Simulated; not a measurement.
Nudged elastic band of SnH3ClO

- system: SnH3ClO
- method: RKS PBE0-D4/def2-SVP

It belongs to a series of runs on one base structure; here: band between the two ends. Figures and captions count atoms from 1; the log counts them from 0 in places.

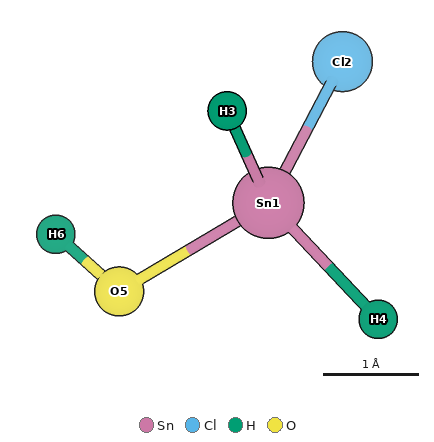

Figure 1. The structure as given in the input (ball-and-stick view, seen at a tilt; atoms are numbered from 1 in the order of the input). Sticks mark near contacts.

## Input
```yaml
crystal:
  periodic: [false, false, false]
  atoms:
    - { symbol: Sn, position_ang: [0.265175, 0.06146, 0.090253] }
    - { symbol: Cl, position_ang: [0.632664, 0.057952, 2.416857] }
    - { symbol: H, position_ang: [1.778853, -0.273954, -0.628661] }
    - { symbol: H, position_ang: [-0.532224, 1.499282, -0.342822] }
    - { symbol: O, position_ang: [-1.042052, -1.367363, -0.295359] }
    - { symbol: H, position_ang: [-0.791315, -2.221978, 0.074532] }
basis:
  gaussian: { orbitals: def2-SVP }
hamiltonian:
  xc: pbe0
  dispersion: d4
neb:
  order_check: false
  images: 7
  f_tol: 0.05
  max_iterations: 60
  final_atoms:
    - { symbol: Sn, position_ang: [-0.27648178, 0.04336054, -0.87641399] }
    - { symbol: Cl, position_ang: [1.62578422, 0.33778992, 1.53135914] }
    - { symbol: H, position_ang: [2.64488776, -0.28878831, 1.05300614] }
    - { symbol: H, position_ang: [-1.0966244, 1.31790793, 0.05622873] }
    - { symbol: O, position_ang: [-1.40781565, -1.39668172, -0.04090767] }
    - { symbol: H, position_ang: [-1.17864915, -2.25818936, -0.40847235] }
  initial_path:
    images:
      - { positions_ang: [[0.265175, 0.06146, 0.090253], [0.632664, 0.057952, 2.416857], [1.778853, -0.273954, -0.628661], [-0.532224, 1.499282, -0.342822], [-1.042052, -1.367363, -0.295359], [-0.791315, -2.221978, 0.074532]] }
      - { positions_ang: [[0.19873175, 0.04610476, 0.06774209], [0.8475549, 0.04530401, 2.34791112], [1.81225903, -0.20191204, -0.39089992], [-0.60540703, 1.47812644, -0.40335122], [-1.00766493, -1.42679562, -0.38784372], [-0.93437272, -2.18542854, 0.08124166]] }
      - { positions_ang: [[0.1322885, 0.03074951, 0.04523118], [1.06244581, 0.03265602, 2.27896524], [1.84566506, -0.12987008, -0.15313883], [-0.67859006, 1.45697089, -0.46388044], [-0.97327786, -1.48622825, -0.48032845], [-1.07743045, -2.14887909, 0.08795131]] }
      - { positions_ang: [[0.06584526, 0.01539427, 0.02272027], [1.27733671, 0.02000802, 2.21001936], [1.87907109, -0.05782811, 0.08462225], [-0.75177309, 1.43581533, -0.52440967], [-0.93889079, -1.54566087, -0.57281317], [-1.22048817, -2.11232963, 0.09466097]] }
      - { positions_ang: [[-0.00059799, 3.902e-05, 0.00020936], [1.49222761, 0.00736003, 2.14107347], [1.91247712, 0.01421385, 0.32238334], [-0.82495611, 1.41465977, -0.58493889], [-0.90450372, -1.6050935, -0.6652979], [-1.36354589, -2.07578018, 0.10137062]] }
      - { positions_ang: [[-0.06956894, 0.0108694, -0.21894648], [1.52561676, 0.0899675, 1.98864489], [2.09557978, -0.06153669, 0.50503904], [-0.89287319, 1.39047181, -0.42464698], [-1.03033171, -1.55299055, -0.50920034], [-1.31732171, -2.12138247, -0.02609012]] }
      - { positions_ang: [[-0.13853988, 0.02169978, -0.43810232], [1.55900591, 0.17257498, 1.83621631], [2.27868244, -0.13728723, 0.68769474], [-0.96079026, 1.36628385, -0.26435508], [-1.15615969, -1.50088761, -0.35310279], [-1.27109752, -2.16698477, -0.15355086]] }
      - { positions_ang: [[-0.20751083, 0.03253016, -0.65725816], [1.59239507, 0.25518245, 1.68378772], [2.4617851, -0.21303777, 0.87035044], [-1.02870733, 1.34209589, -0.10406317], [-1.28198767, -1.44878467, -0.19700523], [-1.22487333, -2.21258707, -0.28101161]] }
      - { positions_ang: [[-0.27648178, 0.04336054, -0.87641399], [1.62578422, 0.33778992, 1.53135914], [2.64488776, -0.28878831, 1.05300614], [-1.0966244, 1.31790793, 0.05622873], [-1.40781565, -1.39668172, -0.04090767], [-1.17864915, -2.25818936, -0.40847235]] }
```

Command:
```bash
dft run input.yaml --threads 2 --pin off --max-ram 3072MiB --backend cpu --events-out ev --progress --plain --runs-dir out
```

## Log
```
Engine: dft, aarch64-unknown-linux-gnu
Functional definition: PBE0
  parameter a = 0.25
  parameter kappa = 0.804
  parameter beta = 0.06672455060314922
  exchange = (1 - a)*pbe_x(kappa = kappa, mu = beta*pi^2/3) + a*exact_x
  correlation = pbe_c(beta = beta)
841 factors; integrals over basis functions are off by at most 3.3e-4 eV
mean field evaluation 1: about -20434.4027 eV, gradient 5.0e1 eV
mean field evaluation 2: about -20413.0781 eV, gradient 1.1e2 eV
mean field evaluation 4: about -20439.0887 eV, gradient 5.0e0 eV
mean field evaluation 8: about -20439.1540 eV, gradient 2.9e-2 eV
mean field -20439.15399214 eV, -751.1250550550 hartree, gradient 5.1e-5 eV, S^2 0.000000; 0 other end points of the search recorded, 0 dependent functions left out
the calculation of the forces begins
reference -20439.15401912 eV, -751.1250560466 hartree; 25, 25 occupied and 48, 48 virtual orbitals, 841 factors
844 factors; integrals over basis functions are off by at most 9.3e-4 eV
mean field evaluation 16: about -20372.8808 eV, gradient 1.5e2 eV
mean field -20438.15272563 eV, -751.0882591895 hartree, gradient 3.9e-5 eV, S^2 0.000000; 0 other end points of the search recorded, 0 dependent functions left out
[... from here on the field's lines of each further geometry are left out, up to the last ...]
NEB iter   1: max|band force component| = 3.462e1 eV/Å  barrier→ = 5.9649 eV  barrier← = 4.9655 eV  Δτ_max = 0.1966 Å  (226 SCF iters)
NEB iter   2: max|band force component| = 4.670e0 eV/Å  barrier→ = 2.2411 eV  barrier← = 1.2417 eV  Δτ_max = 0.1937 Å  (221 SCF iters)
NEB iter   3: max|band force component| = 1.646e0 eV/Å  barrier→ = 2.1134 eV  barrier← = 1.1140 eV  Δτ_max = 0.2000 Å  (217 SCF iters)
NEB iter   4: max|band force component| = 2.611e0 eV/Å  barrier→ = 1.9185 eV  barrier← = 0.9191 eV  Δτ_max = 0.0993 Å  (216 SCF iters)
NEB iter   5: max|band force component| = 8.520e-1 eV/Å  barrier→ = 1.7289 eV  barrier← = 0.7295 eV  Δτ_max = 0.1956 Å  (204 SCF iters)
NEB iter   6: max|band force component| = 1.870e0 eV/Å  barrier→ = 1.7488 eV  barrier← = 0.7494 eV  Δτ_max = 0.1001 Å  (214 SCF iters)
NEB iter   7: max|band force component| = 1.632e0 eV/Å  barrier→ = 1.8020 eV  barrier← = 0.8026 eV  Δτ_max = 0.0882 Å  (200 SCF iters)
NEB iter   8: max|band force component| = 7.469e-1 eV/Å  barrier→ = 1.7497 eV  barrier← = 0.7503 eV  Δτ_max = 0.0618 Å  (203 SCF iters)
NEB iter   9: max|band force component| = 9.179e-1 eV/Å  barrier→ = 1.7215 eV  barrier← = 0.7221 eV  CI = image 4  Δτ_max = 0.1020 Å  (204 SCF iters)
NEB iter  10: max|band force component| = 6.886e-1 eV/Å  barrier→ = 1.8707 eV  barrier← = 0.8713 eV  CI = image 4  Δτ_max = 0.0720 Å  (206 SCF iters)
NEB iter  11: max|band force component| = 3.637e-1 eV/Å  barrier→ = 1.8464 eV  barrier← = 0.8470 eV  CI = image 4  Δτ_max = 0.0353 Å  (208 SCF iters)
NEB iter  12: max|band force component| = 1.281e-1 eV/Å  barrier→ = 1.8465 eV  barrier← = 0.8471 eV  CI = image 4  Δτ_max = 0.0232 Å  (205 SCF iters)
the calculation of the forces begins
reference -20438.12720879 eV, -751.0873214628 hartree; 25, 25 occupied and 48, 48 virtual orbitals, 844 factors
843 factors; integrals over basis functions are off by at most 1.3e-3 eV
mean field -20437.31032348 eV, -751.0573014814 hartree, gradient 1.7e-5 eV, S^2 0.000000; 1 other end points of the search recorded, 0 dependent functions left out
the calculation of the forces begins
reference -20437.31034899 eV, -751.0573024188 hartree; 25, 25 occupied and 48, 48 virtual orbitals, 843 factors
NEB iter  13: max|band force component| = 3.961e-2 eV/Å  barrier→ = 1.8456 eV  barrier← = 0.8462 eV  CI = image 4  Δτ_max = 0.0000 Å  (379 SCF iters)
```

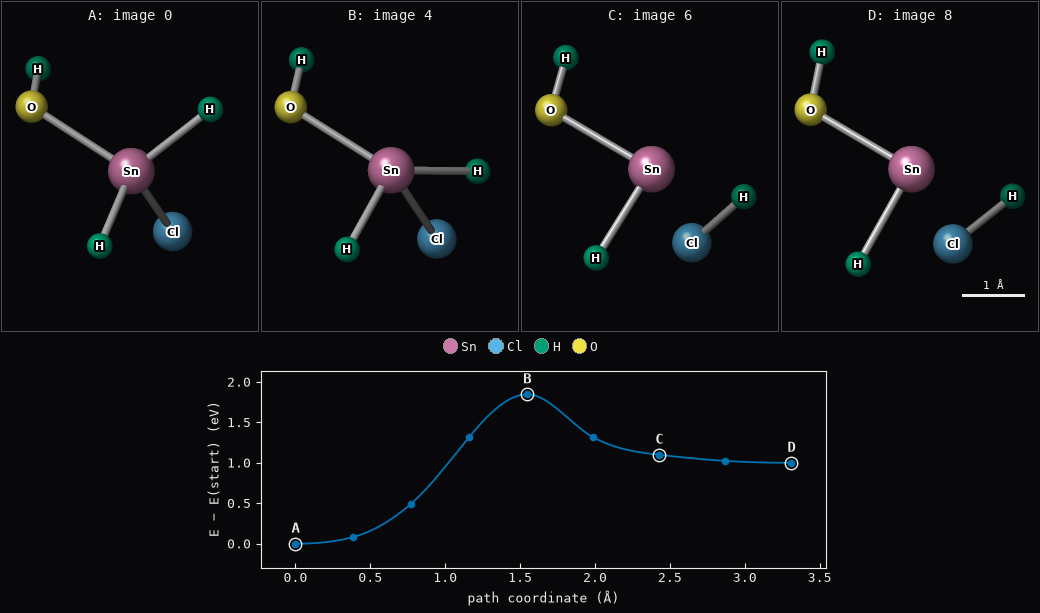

Figure 2. Images of the last band (counted from 0; ball-and-stick, seen at a tilt) above the energy along the path; the line is a cubic interpolation that uses the forces. The highest image is number 4, 1.846 eV above the start and 0.846 eV above the end (the climbing image); the end lies 0.999 eV above the start. The path is 3.31 Å long. The band converged in 13 iterations.

```
Total energy: -20437.40617536 eV, -751.0608239731 hartree
Atom 0 at     0.197382     0.008109    -0.366526 Å, force     0.003233    -0.003313     0.019824 eV/Å
Atom 1 at     1.263241     0.131661     2.076551 Å, force     0.004849     0.010097     0.000028 eV/Å
Atom 2 at     1.781627    -0.235664     0.429718 Å, force    -0.010282    -0.002444    -0.007714 eV/Å
Atom 3 at    -0.767430     1.429495    -0.475950 Å, force     0.004539    -0.005645    -0.000161 eV/Å
Atom 4 at    -1.249051    -1.341067    -0.235696 Å, force    -0.015155     0.028884    -0.009389 eV/Å
Atom 5 at    -0.914667    -2.237135    -0.113297 Å, force     0.012817    -0.027578    -0.002589 eV/Å
Dipole moment:     0.178267    -0.116106    -0.554868 e Å
this run last wrote the band of iteration 13 to [file]
```

## The last band as extended XYZ (Å, eV, eV/Å)
```
6
Properties=species:S:1:pos:R:3:forces:R:3 image=0 energy=-20439.25173
Sn    0.2652    0.0615    0.0903    0.0010   0.0063   0.0032
Cl    0.6327    0.0580    2.4169    0.0022   0.0028  -0.0016
H     1.7789   -0.2740   -0.6287   -0.0008  -0.0024   0.0024
H    -0.5322    1.4993   -0.3428    0.0036  -0.0010   0.0026
O    -1.0421   -1.3674   -0.2954   -0.0140  -0.0118  -0.0060
H    -0.7913   -2.2220    0.0745    0.0080   0.0060  -0.0007
6
Properties=species:S:1:pos:R:3:forces:R:3 image=1 energy=-20439.16895
Sn    0.2416    0.0572    0.1028    0.0467  -0.0037   0.1119
Cl    0.8260    0.1552    2.3843   -0.2587   0.0231   0.1756
H     1.8165   -0.3129   -0.4257   -0.0542  -0.0373  -0.4074
H    -0.6302    1.4349   -0.3838    0.1335   0.0243   0.0408
O    -1.1143   -1.3358   -0.2582    0.0776  -0.0119   0.0236
H    -0.8285   -2.2432   -0.1047    0.0550   0.0055   0.0555
6
Properties=species:S:1:pos:R:3:forces:R:3 image=2 energy=-20438.75516
Sn    0.2121    0.0563    0.0178    0.0657   0.0391   0.7172
Cl    1.0011    0.1543    2.2693   -0.6371   0.1369   0.4794
H     1.8557   -0.2968   -0.1404    0.0781  -0.1642  -1.2098
H    -0.7129    1.4171   -0.4293    0.2383  -0.0402  -0.0207
O    -1.1688   -1.3336   -0.2702    0.2114   0.0146  -0.0245
H    -0.8760   -2.2420   -0.1325    0.0437   0.0138   0.0584
6
Properties=species:S:1:pos:R:3:forces:R:3 image=3 energy=-20437.93303
Sn    0.2012    0.0398   -0.1535    0.0822   0.1052   1.2371
Cl    1.1376    0.1436    2.1618   -0.8006   0.2104   0.5004
H     1.8373   -0.2711    0.1531    0.2837  -0.2658  -1.5530
H    -0.7514    1.4236   -0.4562    0.2146  -0.0628  -0.1184
O    -1.2143   -1.3393   -0.2603    0.1885   0.0442  -0.1135
H    -0.8993   -2.2411   -0.1301    0.0316  -0.0311   0.0474
6
Properties=species:S:1:pos:R:3:forces:R:3 image=4 energy=-20437.40615
Sn    0.1974    0.0081   -0.3665    0.0032  -0.0033   0.0198
Cl    1.2632    0.1317    2.0766    0.0048   0.0101   0.0000
H     1.7816   -0.2357    0.4297   -0.0103  -0.0024  -0.0077
H    -0.7674    1.4295   -0.4759    0.0045  -0.0056  -0.0002
O    -1.2491   -1.3411   -0.2357   -0.0152   0.0289  -0.0094
H    -0.9147   -2.2371   -0.1133    0.0128  -0.0276  -0.0026
6
Properties=species:S:1:pos:R:3:forces:R:3 image=5 energy=-20437.93612
Sn    0.1173   -0.0083   -0.6193   -0.1630  -0.0676  -0.6873
Cl    1.4596    0.0935    1.9498    0.3522  -0.0675  -0.2048
H     1.8279   -0.1913    0.6687    0.1264   0.0903   0.7985
H    -0.8638    1.4305   -0.4058   -0.1662   0.0018   0.0690
O    -1.2988   -1.3384   -0.1567   -0.1002   0.0018   0.0976
H    -0.9312   -2.2305   -0.1220   -0.0492   0.0413  -0.0729
6
Properties=species:S:1:pos:R:3:forces:R:3 image=6 energy=-20438.15336
Sn   -0.0398    0.0197   -0.7683   -0.0517  -0.0028  -0.0839
Cl    1.5879    0.1107    1.8788    0.0140   0.0314   0.0055
H     2.1485   -0.2094    0.7569    0.1535  -0.0170   0.0881
H    -1.0356    1.3976   -0.2686   -0.0498  -0.0171   0.0107
O    -1.3485   -1.3355   -0.0811   -0.0177  -0.0122   0.0105
H    -1.0014   -2.2277   -0.2030   -0.0482   0.0177  -0.0309
6
Properties=species:S:1:pos:R:3:forces:R:3 image=7 energy=-20438.22817
Sn   -0.1669    0.0423   -0.8273   -0.0204  -0.0078  -0.0219
Cl    1.5765    0.1655    1.7170   -0.0161   0.0241  -0.0363
H     2.4773   -0.2262    0.8842    0.0860  -0.0090   0.0546
H    -1.1168    1.3671   -0.1221   -0.0144   0.0038   0.0172
O    -1.3852   -1.3554   -0.0511   -0.0018  -0.0314   0.0007
H    -1.0738   -2.2379   -0.2860   -0.0334   0.0202  -0.0143
6
Properties=species:S:1:pos:R:3:forces:R:3 image=8 energy=-20438.25233
Sn   -0.2765    0.0434   -0.8764    0.0011   0.0014   0.0012
Cl    1.6258    0.3378    1.5314   -0.0021   0.0017  -0.0016
H     2.6449   -0.2888    1.0530   -0.0003  -0.0021  -0.0004
H    -1.0966    1.3179    0.0562    0.0002   0.0001   0.0007
O    -1.4078   -1.3967   -0.0409    0.0005   0.0022   0.0001
H    -1.1786   -2.2582   -0.4085    0.0006  -0.0033   0.0000
```

## Summary

| quantity | value |
| --- | --- |
| outcome | converged |
| highest image above the start | 1.846 eV |
| highest image above the end | 0.846 eV |
| hardware | 2 threads of Arm Neoverse V1, 24 GiB of memory available, shared host |
| wall time | 2.6 min (CPU time 4.9 min) |
| peak memory | 0.15 GiB |

Whether the highest image is a saddle point, and of what order, was not checked.
